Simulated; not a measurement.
# C₂H₃O₂ radical: geometry and frequencies at several levels

The task, for C₂H₃O₂ radical: geometry and frequencies at several levels. Spin multiplicity 2.

Program: an electronic-structure code. Level of theory: the levels named in each step. These are calculated values, not measurements.

## Step 1: The system as given

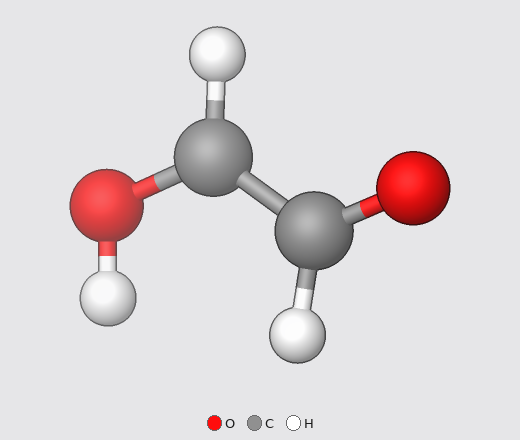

The starting structure, seen from a chosen angle (oxygen red, carbon grey, hydrogen white).

As a file:

```xyz
7

O    -1.6967    0.3728   -0.4265
C    -0.6963   -0.2272   -0.0467
C     0.6042    0.3135    0.0028
O     1.6728   -0.3607    0.4172
H    -0.7655   -1.2834    0.2964
H     0.8098    1.3285   -0.3012
H     1.4326   -1.2651    0.6762
```

## Step 2: A rough first relaxation, PBE-D4/def2-SVP

input.yaml

```yaml
crystal:
  periodic: [false, false, false]
  atoms:
    - { symbol: O, position_ang: [-1.69672, 0.37281, -0.42654] }
    - { symbol: C, position_ang: [-0.69628, -0.22724, -0.04674] }
    - { symbol: C, position_ang: [0.60419, 0.31349, 0.00278] }
    - { symbol: O, position_ang: [1.67281, -0.3607, 0.41724] }
    - { symbol: H, position_ang: [-0.76549, -1.28339, 0.29638] }
    - { symbol: H, position_ang: [0.8098, 1.32848, -0.30118] }
    - { symbol: H, position_ang: [1.4326, -1.26509, 0.67618] }
magnetization:
  spin_polarized: true
  initial_magnetization: 1
basis:
  gaussian: { orbitals: def2-SVP }
hamiltonian:
  xc: pbe
  dispersion: d4
relax:
  f_tol: 0.03
  max_steps: 200
```

Launch:

```
> dft run input.yaml --threads 2 --pin off --max-ram 5120MiB --backend cpu --events-out ev --progress --plain --runs-dir out
```

The program printed, cut to the lines that bear on the results:

```text
Warning: RAYON_NUM_THREADS=2 ignored (pool sized by the plan → 2); use --threads N
[...]
Functional definition: PBE
[...]
776 factors; their error is unknown
[...]
mean field -6203.68245563 eV, -227.9811252373 hartree, gradient 2.1e-5 eV, S^2 0.754259; 1 other end points of the search recorded, 0 dependent functions left out
[...]
reference -6203.68247847 eV, -227.9811260768 hartree; 16, 15 occupied and 55, 56 virtual orbitals, 776 factors
relax step   1: F+E_penalty+E_count = -6203.77245324 eV  Δ(F+E_penalty+E_count) = +0.000e0 eV  max|allowed force component| = 9.217e-1 eV/Å  Δτ_max = 0.0000 Å  (50 SCF iters, accepted)
[...]
Total energy: -6203.81974846 eV, -227.9861706557 hartree
Atom 0 at    -1.717098     0.365175    -0.425931 Å, force     0.000094    -0.003343     0.001086 eV/Å
Atom 1 at    -0.698862    -0.227892    -0.047120 Å, force    -0.009101    -0.002615    -0.000985 eV/Å
Atom 2 at     0.616993     0.329172    -0.000892 Å, force    -0.006440    -0.026481     0.007662 eV/Å
Atom 3 at     1.680446    -0.368053     0.420986 Å, force     0.009320     0.014936    -0.003437 eV/Å
Atom 4 at    -0.733319    -1.313158     0.310223 Å, force     0.002787     0.008731    -0.002150 eV/Å
Atom 5 at     0.834657     1.363232    -0.308955 Å, force     0.011966     0.003404     0.001184 eV/Å
Atom 6 at     1.378093    -1.270117     0.669810 Å, force    -0.008625     0.005369    -0.003360 eV/Å
Dipole moment:     0.506810    -0.326438     0.199044 e Å
```

It took 6.9 s on 2 threads of Intel Xeon Platinum 8488C (Sapphire Rapids), shared host; peak memory 0.14 GiB.

Step by step:

```csv
step,energy from step 1 (eV),largest force component (eV/Å)
1,0.0000,0.9217
2,-0.0406,0.3066
3,-0.0461,0.1208
4,-0.0468,0.0820
5,-0.0473,0.0265
```

Step 1 is the start.

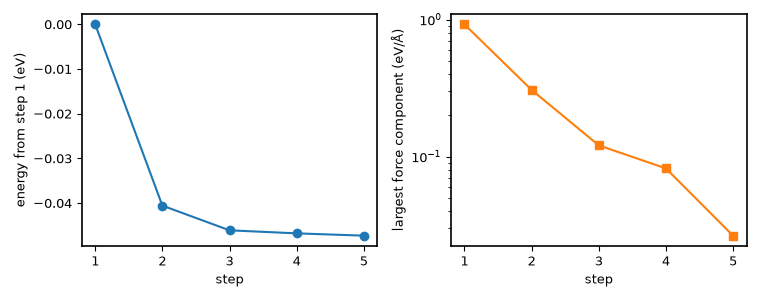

Energy and largest force along the relaxation.

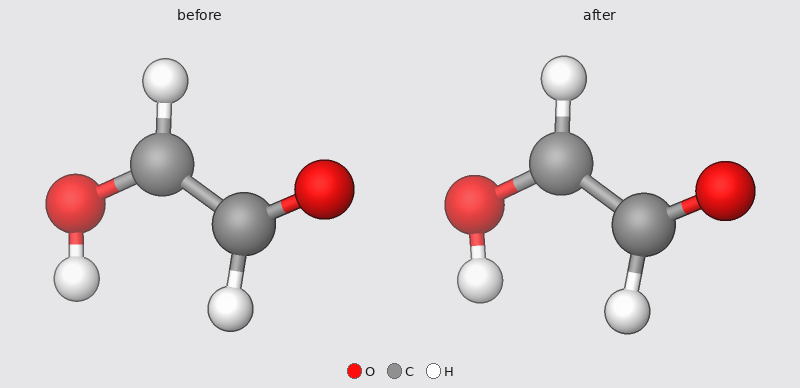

Before and after, at one scale.

Before: Bond lengths: O1–C2 1.227 Å, C2–C3 1.409 Å, C3–O4 1.330 Å, C2–H5 1.113 Å, C3–H6 1.079 Å, O4–H7 0.971 Å. Angles: O1–C2–C3 125.1°, O1–C2–H5 120.6°, C3–C2–H5 114.3°, C2–C3–O4 123.9°, C2–C3–H6 121.8°, O4–C3–H6 114.3°, C3–O4–H7 110.9°.

After: Bond lengths: O1–C2 1.238 Å, C2–C3 1.430 Å, C3–O4 1.340 Å, C2–H5 1.143 Å, C3–H6 1.101 Å, O4–H7 0.983 Å. Angles: O1–C2–C3 125.5°, O1–C2–H5 121.7°, C3–C2–H5 112.8°, C2–C3–O4 122.5°, C2–C3–H6 122.6°, O4–C3–H6 114.8°, C3–O4–H7 108.2°.

## Step 3: Relaxation, HF/STO-3G

input.yaml

```yaml
crystal:
  periodic: [false, false, false]
  atoms:
    - { symbol: O, position_ang: [-1.71709824, 0.36517501, -0.42593142] }
    - { symbol: C, position_ang: [-0.69886213, -0.2278919, -0.04712031] }
    - { symbol: C, position_ang: [0.61699321, 0.32917229, -0.00089156] }
    - { symbol: O, position_ang: [1.68044622, -0.36805304, 0.42098601] }
    - { symbol: H, position_ang: [-0.73331869, -1.31315826, 0.31022267] }
    - { symbol: H, position_ang: [0.83465676, 1.36323248, -0.30895536] }
    - { symbol: H, position_ang: [1.37809288, -1.27011658, 0.66980997] }
magnetization:
  spin_polarized: true
  initial_magnetization: 1
basis:
  gaussian: { orbitals: STO-3G }
hamiltonian:
  xc: hf
relax:
  f_tol: 0.002
  max_steps: 150
```

Launch:

```
> dft run input.yaml --threads 2 --pin off --max-ram 5120MiB --backend cpu --events-out ev --progress --plain --runs-dir out
```

The program printed, cut to the lines that bear on the results:

```text
Warning: RAYON_NUM_THREADS=2 ignored (pool sized by the plan → 2); use --threads N
[...]
Functional definition: HF
[...]
352 factors; integrals over basis functions are off by at most 1.2e-5 eV
[...]
mean field -6100.07133563 eV, -224.1734868077 hartree, gradient 1.8e-5 eV, S^2 1.036734; 0 other end points of the search recorded, 0 dependent functions left out
[...]
reference -6100.07133563 eV, -224.1734868077 hartree; 16, 15 occupied and 7, 8 virtual orbitals, 352 factors
[...]
Atom 2 at     0.606327     0.303637     0.005779 Å, force    -0.001791     0.001218    -0.000680 eV/Å
Atom 3 at     1.750718    -0.356556     0.429573 Å, force     0.000765    -0.001283     0.000520 eV/Å
Atom 4 at    -0.806115    -1.297658     0.292348 Å, force    -0.000058    -0.000010    -0.000032 eV/Å
Atom 5 at     0.783349     1.329321    -0.306560 Å, force    -0.000115     0.000073    -0.000060 eV/Å
Atom 6 at     1.452983    -1.266489     0.681708 Å, force     0.000436    -0.000025     0.000118 eV/Å
Dipole moment:     0.073422    -0.269215     0.103186 e Å
```

Wall time 2.6 s (2 threads of Intel Xeon Platinum 8488C (Sapphire Rapids), shared host); peak memory 0.1 GiB.

Relaxation path:

```csv
step,E - E(step 1) (eV),largest force component (eV/Å)
1,0.0000,4.2712
2,-0.2958,2.2774
3,-0.3601,0.6590
4,-0.3652,0.1275
5,-0.3659,0.0194
6,-0.3659,0.0068
7,-0.3659,0.0018
```

Step 1 is the start.

Before: Bond lengths: O1–C2 1.238 Å, C2–C3 1.430 Å, C3–O4 1.340 Å, C2–H5 1.143 Å, C3–H6 1.101 Å, O4–H7 0.983 Å. Angles: O1–C2–C3 125.5°, O1–C2–H5 121.7°, C3–C2–H5 112.8°, C2–C3–O4 122.5°, C2–C3–H6 122.6°, O4–C3–H6 114.8°, C3–O4–H7 108.2°.

After: Bond lengths: O1–C2 1.338 Å, C2–C3 1.405 Å, C3–O4 1.387 Å, C2–H5 1.094 Å, C3–H6 1.087 Å, O4–H7 0.990 Å. Angles: O1–C2–C3 122.2°, O1–C2–H5 119.2°, C3–C2–H5 118.6°, C2–C3–O4 124.9°, C2–C3–H6 121.4°, O4–C3–H6 113.7°, C3–O4–H7 105.5°.

## Step 4: Frequencies, HF/STO-3G

input.yaml

```yaml
crystal:
  periodic: [false, false, false]
  atoms:
    - { symbol: O, position_ang: [-1.74710565, 0.42718516, -0.4521861] }
    - { symbol: C, position_ang: [-0.67924538, -0.2610796, -0.03254256] }
    - { symbol: C, position_ang: [0.60632676, 0.30363708, 0.0057788] }
    - { symbol: O, position_ang: [1.75071807, -0.3565562, 0.42957337] }
    - { symbol: H, position_ang: [-0.80611536, -1.29765842, 0.29234822] }
    - { symbol: H, position_ang: [0.78334871, 1.32932116, -0.30656012] }
    - { symbol: H, position_ang: [1.45298285, -1.26648918, 0.6817084] }
magnetization:
  spin_polarized: true
  initial_magnetization: 1
basis:
  gaussian: { orbitals: STO-3G }
hamiltonian:
  xc: hf
phonons: {}
```

Launch:

```
> dft run input.yaml --threads 2 --pin off --max-ram 5120MiB --backend cpu --events-out ev --progress --plain --runs-dir out
```

The program printed, cut to the lines that bear on the results:

```text
Warning: RAYON_NUM_THREADS=2 ignored (pool sized by the plan → 2); use --threads N
[...]
[... 1 set-up line as earlier in the session ...]
[...]
350 factors; integrals over basis functions are off by at most 1.1e-5 eV
[...]
mean field -6100.43719838 eV, -224.1869320156 hartree, gradient 1.1e-5 eV, S^2 1.112722; 2 other end points of the search recorded, 0 dependent functions left out
[...]
reference -6100.43719838 eV, -224.1869320156 hartree; 16, 15 occupied and 7, 8 virtual orbitals, 350 factors
[...]
Atom 4 at    -0.806115    -1.297658     0.292348 Å, force    -0.000070    -0.000009    -0.000035 eV/Å
Atom 5 at     0.783349     1.329321    -0.306560 Å, force    -0.000120     0.000073    -0.000061 eV/Å
Atom 6 at     1.452983    -1.266489     0.681708 Å, force     0.000424    -0.000019     0.000114 eV/Å
Dipole moment:     0.073423    -0.269215     0.103187 e Å
Vibrations: 260.59 342.22 395.91 590.22 751.18 913.28 1173.44 1294.18 1365.55 1514.28 1665.64 1745.21 3615.74 3707.53 4245.67 cm⁻¹, zero-point energy 1.461814 eV
```

It took 6.3 s on 2 threads of Intel Xeon Platinum 8488C (Sapphire Rapids), shared host; peak memory 0.094 GiB.

Harmonic frequencies (cm⁻¹; negative: imaginary): 261, 342, 396, 590, 751, 913, 1173, 1294, 1366, 1514, 1666, 1745, 3616, 3708, 4246.

## Step 5: Relaxation, HF/6-31G*

input.yaml

```yaml
crystal:
  periodic: [false, false, false]
  atoms:
    - { symbol: O, position_ang: [-1.71709824, 0.36517501, -0.42593142] }
    - { symbol: C, position_ang: [-0.69886213, -0.2278919, -0.04712031] }
    - { symbol: C, position_ang: [0.61699321, 0.32917229, -0.00089156] }
    - { symbol: O, position_ang: [1.68044622, -0.36805304, 0.42098601] }
    - { symbol: H, position_ang: [-0.73331869, -1.31315826, 0.31022267] }
    - { symbol: H, position_ang: [0.83465676, 1.36323248, -0.30895536] }
    - { symbol: H, position_ang: [1.37809288, -1.27011658, 0.66980997] }
magnetization:
  spin_polarized: true
  initial_magnetization: 1
basis:
  gaussian: { orbitals: "6-31G*" }
hamiltonian:
  xc: hf
relax:
  f_tol: 0.002
  max_steps: 150
```

Launch:

```
> dft run input.yaml --threads 2 --pin off --max-ram 5120MiB --backend cpu --events-out ev --progress --plain --runs-dir out
```

The program printed, cut to the lines that bear on the results:

```text
Warning: RAYON_NUM_THREADS=2 ignored (pool sized by the plan → 2); use --threads N
[...]
[... 1 set-up line as earlier in the session ...]
[...]
703 factors; integrals over basis functions are off by at most 4.4e-4 eV
[...]
mean field -6181.09336625 eV, -227.1509915141 hartree, gradient 4.2e-5 eV, S^2 0.900902; 0 other end points of the search recorded, 0 dependent functions left out
[...]
reference -6181.09336625 eV, -227.1509915141 hartree; 16, 15 occupied and 50, 51 virtual orbitals, 703 factors
[...]
Atom 2 at     0.596183     0.304719     0.003621 Å, force     0.000465     0.000037     0.000055 eV/Å
Atom 3 at     1.681692    -0.358065     0.417821 Å, force    -0.000145    -0.000055     0.000020 eV/Å
Atom 4 at    -0.814189    -1.282908     0.285925 Å, force    -0.000142     0.000087    -0.000024 eV/Å
Atom 5 at     0.787894     1.313430    -0.300440 Å, force    -0.000147     0.000251    -0.000099 eV/Å
Atom 6 at     1.471091    -1.246105     0.678154 Å, force    -0.000025    -0.000081    -0.000006 eV/Å
Dipole moment:     0.331429    -0.396584     0.191557 e Å
```

Wall time 5.6 s (2 threads of Intel Xeon Platinum 8488C (Sapphire Rapids), shared host); peak memory 0.14 GiB.

Relaxation path:

| step | energy from step 1 (eV) | largest force component (eV/Å) |
| --- | --- | --- |
| 1 | 0.0000 | 1.5507 |
| 2 | -0.1208 | 0.5704 |
| 3 | -0.1355 | 0.2559 |
| 4 | -0.1379 | 0.0607 |
| 5 | -0.1382 | 0.0294 |
| 6 | -0.1382 | 0.0066 |
| 7 | -0.1382 | 0.0130 |
| 8 | -0.1382 | 0.0005 |

Step 1 is the start. Step 7 was tried and not accepted.

Before: Bond lengths: O1–C2 1.238 Å, C2–C3 1.430 Å, C3–O4 1.340 Å, C2–H5 1.143 Å, C3–H6 1.101 Å, O4–H7 0.983 Å. Angles: O1–C2–C3 125.5°, O1–C2–H5 121.7°, C3–C2–H5 112.8°, C2–C3–O4 122.5°, C2–C3–H6 122.6°, O4–C3–H6 114.8°, C3–O4–H7 108.2°.

After: Bond lengths: O1–C2 1.235 Å, C2–C3 1.403 Å, C3–O4 1.338 Å, C2–H5 1.090 Å, C3–H6 1.071 Å, O4–H7 0.949 Å. Angles: O1–C2–C3 122.0°, O1–C2–H5 120.0°, C3–C2–H5 117.9°, C2–C3–O4 124.0°, C2–C3–H6 121.9°, O4–C3–H6 114.2°, C3–O4–H7 111.6°.

## Step 6: Frequencies, HF/6-31G*

input.yaml

```yaml
crystal:
  periodic: [false, false, false]
  atoms:
    - { symbol: O, position_ang: [-1.67000521, 0.39653696, -0.42823569] }
    - { symbol: C, position_ang: [-0.69175554, -0.24924747, -0.03872557] }
    - { symbol: C, position_ang: [0.59618251, 0.30471884, 0.00362106] }
    - { symbol: O, position_ang: [1.68169247, -0.35806508, 0.41782086] }
    - { symbol: H, position_ang: [-0.81418911, -1.28290807, 0.28592537] }
    - { symbol: H, position_ang: [0.78789366, 1.31343011, -0.30043968] }
    - { symbol: H, position_ang: [1.47109122, -1.2461053, 0.67815365] }
magnetization:
  spin_polarized: true
  initial_magnetization: 1
basis:
  gaussian: { orbitals: "6-31G*" }
hamiltonian:
  xc: hf
phonons: {}
```

Launch:

```
> dft run input.yaml --threads 2 --pin off --max-ram 5120MiB --backend cpu --events-out ev --progress --plain --runs-dir out
```

The program printed, cut to the lines that bear on the results:

```text
Warning: RAYON_NUM_THREADS=2 ignored (pool sized by the plan → 2); use --threads N
[...]
[... 1 set-up line as earlier in the session ...]
[...]
703 factors; integrals over basis functions are off by at most 3.7e-4 eV
[...]
mean field -6181.23160476 eV, -227.1560716857 hartree, gradient 2.6e-5 eV, S^2 0.898203; 0 other end points of the search recorded, 0 dependent functions left out
[...]
reference -6181.23160476 eV, -227.1560716857 hartree; 16, 15 occupied and 50, 51 virtual orbitals, 703 factors
[...]
Atom 4 at    -0.814189    -1.282908     0.285925 Å, force    -0.000142     0.000089    -0.000022 eV/Å
Atom 5 at     0.787894     1.313430    -0.300440 Å, force    -0.000147     0.000251    -0.000098 eV/Å
Atom 6 at     1.471091    -1.246105     0.678154 Å, force    -0.000026    -0.000082    -0.000006 eV/Å
Dipole moment:     0.331428    -0.396584     0.191557 e Å
Vibrations: 275.79 356.65 401.26 620.00 787.93 996.35 1166.35 1321.42 1405.19 1455.87 1556.28 1650.96 3201.22 3438.69 4085.39 cm⁻¹, zero-point energy 1.408420 eV
```

Run time: 15 s. Hardware: 2 threads of Intel Xeon Platinum 8488C (Sapphire Rapids), shared host; peak memory 0.14 GiB.

Harmonic frequencies (cm⁻¹; negative: imaginary): 276, 357, 401, 620, 788, 996, 1166, 1321, 1405, 1456, 1556, 1651, 3201, 3439, 4085.

## Step 7: Relaxation, LDA/def2-SVP

input.yaml

```yaml
crystal:
  periodic: [false, false, false]
  atoms:
    - { symbol: O, position_ang: [-1.71709824, 0.36517501, -0.42593142] }
    - { symbol: C, position_ang: [-0.69886213, -0.2278919, -0.04712031] }
    - { symbol: C, position_ang: [0.61699321, 0.32917229, -0.00089156] }
    - { symbol: O, position_ang: [1.68044622, -0.36805304, 0.42098601] }
    - { symbol: H, position_ang: [-0.73331869, -1.31315826, 0.31022267] }
    - { symbol: H, position_ang: [0.83465676, 1.36323248, -0.30895536] }
    - { symbol: H, position_ang: [1.37809288, -1.27011658, 0.66980997] }
magnetization:
  spin_polarized: true
  initial_magnetization: 1
basis:
  gaussian: { orbitals: def2-SVP }
hamiltonian:
  xc: lda
relax:
  f_tol: 0.002
  max_steps: 150
```

Launch:

```
> dft run input.yaml --threads 2 --pin off --max-ram 5120MiB --backend cpu --events-out ev --progress --plain --runs-dir out
```

The program printed, cut to the lines that bear on the results:

```text
Warning: RAYON_NUM_THREADS=2 ignored (pool sized by the plan → 2); use --threads N
[...]
Functional definition: SPW92
[...]
776 factors; their error is unknown
[...]
mean field -6161.77564312 eV, -226.4410782831 hartree, gradient 4.2e-5 eV, S^2 0.752330; 1 other end points of the search recorded, 0 dependent functions left out
[...]
reference -6161.77566491 eV, -226.4410790840 hartree; 16, 15 occupied and 55, 56 virtual orbitals, 776 factors
[...]
Atom 2 at     0.619999     0.336783    -0.002908 Å, force    -0.000087     0.001393    -0.000499 eV/Å
Atom 3 at     1.651311    -0.372482     0.417290 Å, force    -0.000153     0.000083    -0.000061 eV/Å
Atom 4 at    -0.683460    -1.311242     0.318563 Å, force     0.000182     0.000102     0.000026 eV/Å
Atom 5 at     0.845284     1.373194    -0.310317 Å, force    -0.000230    -0.000561     0.000171 eV/Å
Atom 6 at     1.319238    -1.271469     0.659754 Å, force     0.000043    -0.000716     0.000234 eV/Å
Dipole moment:     0.518973    -0.306070     0.194407 e Å
```

Run time: 5.7 s. Hardware: 2 threads of Intel Xeon Platinum 8488C (Sapphire Rapids), shared host; peak memory 0.15 GiB.

Relaxation path:

| step | energy from step 1 (eV) | largest force component (eV/Å) |
| --- | --- | --- |
| 1 | 0.0000 | 0.7012 |
| 2 | -0.0162 | 0.2742 |
| 3 | -0.0193 | 0.0888 |
| 4 | -0.0198 | 0.0366 |
| 5 | -0.0200 | 0.0417 |
| 6 | -0.0201 | 0.0348 |
| 7 | -0.0202 | 0.0036 |
| 8 | -0.0202 | 0.0014 |

Step 1 is the start.

Before: Bond lengths: O1–C2 1.238 Å, C2–C3 1.430 Å, C3–O4 1.340 Å, C2–H5 1.143 Å, C3–H6 1.101 Å, O4–H7 0.983 Å. Angles: O1–C2–C3 125.5°, O1–C2–H5 121.7°, C3–C2–H5 112.8°, C2–C3–O4 122.5°, C2–C3–H6 122.6°, O4–C3–H6 114.8°, C3–O4–H7 108.2°.

After: Bond lengths: O1–C2 1.226 Å, C2–C3 1.417 Å, C3–O4 1.320 Å, C2–H5 1.152 Å, C3–H6 1.104 Å, O4–H7 0.989 Å. Angles: O1–C2–C3 126.8°, O1–C2–H5 122.0°, C3–C2–H5 111.2°, C2–C3–O4 121.2°, C2–C3–H6 123.2°, O4–C3–H6 115.7°, C3–O4–H7 107.7°.

## Step 8: Frequencies, LDA/def2-SVP

input.yaml

```yaml
crystal:
  periodic: [false, false, false]
  atoms:
    - { symbol: O, position_ang: [-1.70855491, 0.34260917, -0.41698234] }
    - { symbol: C, position_ang: [-0.68290506, -0.21903295, -0.0472796] }
    - { symbol: C, position_ang: [0.61999852, 0.3367831, -0.00290827] }
    - { symbol: O, position_ang: [1.65131059, -0.37248195, 0.41729015] }
    - { symbol: H, position_ang: [-0.68346019, -1.31124226, 0.31856332] }
    - { symbol: H, position_ang: [0.84528353, 1.37319352, -0.31031715] }
    - { symbol: H, position_ang: [1.31923753, -1.27146862, 0.65975389] }
magnetization:
  spin_polarized: true
  initial_magnetization: 1
basis:
  gaussian: { orbitals: def2-SVP }
hamiltonian:
  xc: lda
phonons: {}
```

Launch:

```
> dft run input.yaml --threads 2 --pin off --max-ram 5120MiB --backend cpu --events-out ev --progress --plain --runs-dir out
```

The program printed, cut to the lines that bear on the results:

```text
Warning: RAYON_NUM_THREADS=2 ignored (pool sized by the plan → 2); use --threads N
[...]
[... 1 set-up line as earlier in the session ...]
[...]
776 factors; their error is unknown
[...]
mean field -6161.79580558 eV, -226.4418192398 hartree, gradient 1.4e-5 eV, S^2 0.752153; 1 other end points of the search recorded, 0 dependent functions left out
[...]
reference -6161.79582751 eV, -226.4418200456 hartree; 16, 15 occupied and 55, 56 virtual orbitals, 776 factors
[...]
Atom 4 at    -0.683460    -1.311242     0.318563 Å, force     0.000180     0.000099     0.000026 eV/Å
Atom 5 at     0.845284     1.373194    -0.310317 Å, force    -0.000230    -0.000561     0.000171 eV/Å
Atom 6 at     1.319238    -1.271469     0.659754 Å, force     0.000047    -0.000719     0.000236 eV/Å
Dipole moment:     0.518973    -0.306070     0.194406 e Å
Vibrations: 258.08 286.32 580.52 585.41 777.71 900.74 1097.09 1157.66 1295.35 1322.14 1491.20 1700.86 2624.75 3139.16 3526.04 cm⁻¹, zero-point energy 1.285903 eV
```

It took 15 s on 2 threads of Intel Xeon Platinum 8488C (Sapphire Rapids), shared host; peak memory 0.13 GiB.

Harmonic frequencies (cm⁻¹; negative: imaginary): 258, 286, 581, 585, 778, 901, 1097, 1158, 1295, 1322, 1491, 1701, 2625, 3139, 3526.

(Part 1 of 2 ends here.)
